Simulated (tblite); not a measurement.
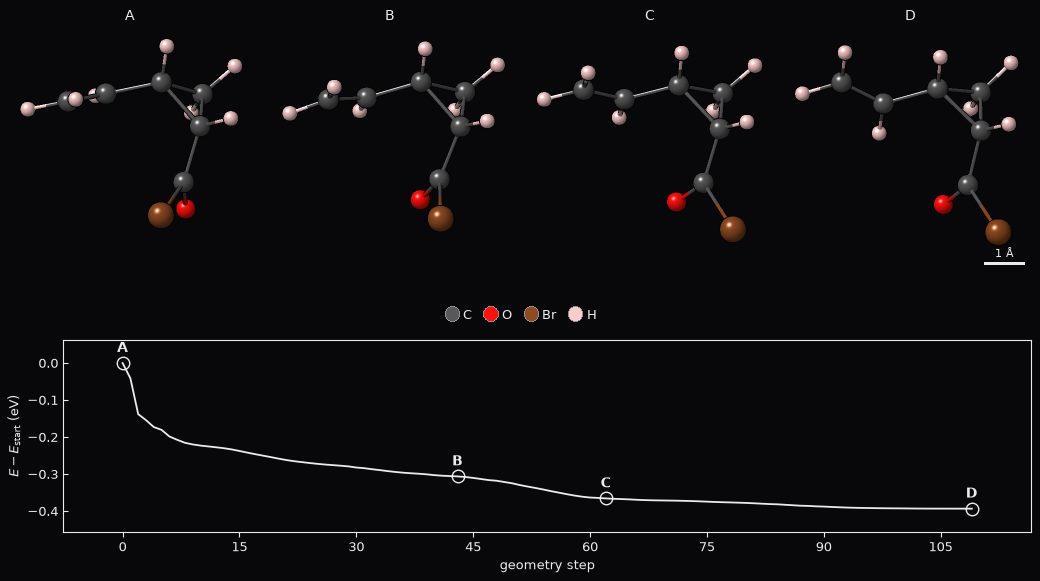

Frames of a relaxation of C6H7BrO, marked on the history of the run. Style: ball-and-stick. Shown at a tilt.

These are results of tblite 0.8.0, GFN2-xTB geometry optimisation, gas phase, not measurements. 

Describe the path.

Answer. Over 109 geometry steps the energy falls by 0.393 eV. The largest move after the best rigid fit is that of the Br atom, 1.57 Å. Largest moves by element: Br 1.57 Å, H 1.33 Å, O 0.58 Å, C 0.56 Å. Some distances before and after: Br–C 1.903 → 1.989 Å, C–O 1.227 → 1.183 Å, C–C 1.502 → 1.542 Å, C–C 1.487 → 1.451 Å. Among the angles between lasting bonds that change: C–C–Br 118.6° → 111.0°, C–C–O 123.4° → 130.8°, C–C–H 117.5° → 113.3°. Among other motions, torsion angles change about C–C by about 55°, C–C by about 45°. From step 0 to 43: the O atom moves most (0.69 Å), energy −0.306 eV. From step 43 to 62: the Br atom moves most (0.90 Å), energy −0.059 eV. From step 62 to 109: an H atom moves most (0.59 Å), energy −0.028 eV.

```tsv
step	E − E(0), eV
0	0.0000
1	-0.0412
2	-0.1380
3	-0.1541
4	-0.1728
5	-0.1804
6	-0.1982
7	-0.2073
8	-0.2153
9	-0.2198
10	-0.2229
15	-0.2374
20	-0.2581
26	-0.2741
31	-0.2838
36	-0.2961
41	-0.3042
46	-0.3132
52	-0.3336
57	-0.3541
62	-0.3656
67	-0.3701
73	-0.3726
78	-0.3764
83	-0.3808
88	-0.3858
93	-0.3903
99	-0.3923
104	-0.3931
109	-0.3932
```
